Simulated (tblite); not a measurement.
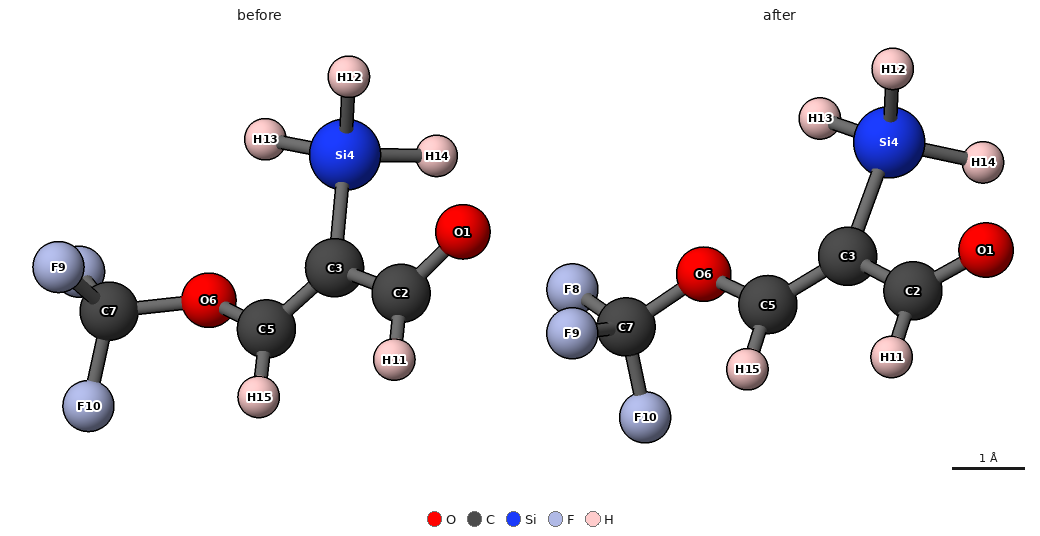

The structure of C4H5F3O2Si before (left) and after (right) a relaxation, at one scale.

A ball-and-stick model, seen at a tilt.

Method: tblite 0.8.0, GFN2-xTB geometry optimisation, gas phase. 

Describe what moved and what it gained.

The energy falls by 0.826 eV in 118 geometry steps. F9 moves most after the best rigid fit: 0.94 Å. Largest moves by element: F 0.94 Å, H 0.59 Å, O 0.52 Å, C 0.43 Å, Si 0.38 Å. Among the contacts that change: O6–C7 1.408 → 1.325 Å, C3–Si4 1.831 → 1.903 Å, C7–F8 1.390 → 1.323 Å, O1–C2 1.254 → 1.204 Å. Bond angles that change, for instance: C5–O6–C7 125.9° → 116.6°, O6–C5–H15 123.6° → 115.0°, Si4–C3–C5 118.8° → 127.1°. Among other motions, groups turn about C5–O6 by about 40°. Cost: 1.9 s on 1 thread of Intel(R) Xeon(R) Processor @ 2.70GHz, on a shared host.
